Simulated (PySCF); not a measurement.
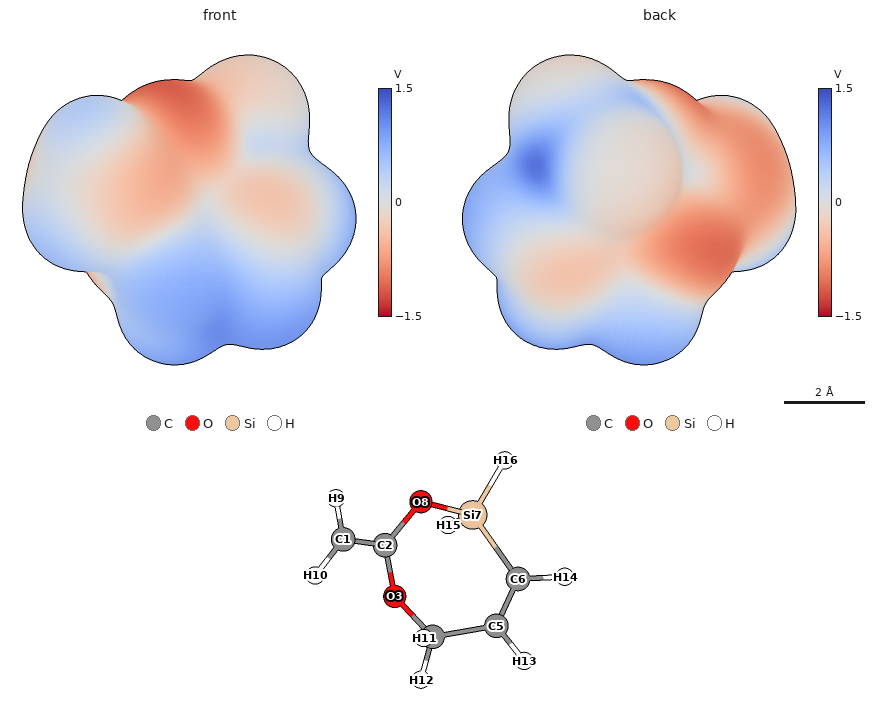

Figure. C₅H₈O₂Si (SMILES C=C1OCC=C[SiH2]O1). The electrostatic potential painted on the density surface at 0.001 e/bohr³, seen from the front and from behind; the colour scale runs from red (negative) to blue (positive). The bare structure is drawn below in the same view.

Geometry: GFN2-xTB.

These are results of PySCF, PBE0/pcSseg-1, SCF density, gas phase, non-relativistic, not measurements.

The calculation's input:

```
{"job": {"kind": "nmr", "xc": "PBE0", "basis": "pcSseg-1"}, "charge": 0, "multiplicity": 1}
C      2.560855    -0.284257     0.177607
C      1.278915    -0.522411    -0.052139
O      0.568945     0.117382    -1.041048
C     -0.022496     1.351374    -0.670548
C     -1.354598     1.221871     0.009920
C     -1.895664     0.077193     0.404065
Si    -1.040314    -1.599325     0.280403
O      0.563557    -1.423504     0.631262
H      3.090233    -0.829681     0.933829
H      3.095735     0.442936    -0.402452
H      0.665942     1.925997    -0.033212
H     -0.152477     1.904734    -1.608656
H     -1.859683     2.172552     0.139924
H     -2.877760     0.112012     0.854474
H     -1.229094    -2.202633    -1.037549
H     -1.399695    -2.455297     1.402711
```

Command:

```sh
OMP_NUM_THREADS=1 python probes_run.py task.json out
```

Question: Where is the surface potential most negative and most positive?

Answer: The most negative region (about −1.1 V, or −25 kcal/mol for a unit charge) lies over O3 and O8, the most positive (about +1.1 V, or +25 kcal/mol for a unit charge) over Si7.

The PBE0/pcSseg-1 NMR shielding run behind this (16 atoms in its input) took 61 s of wall time on one thread of Arm Neoverse N1, with a peak memory of 0.83 GiB. The host was shared with other jobs.
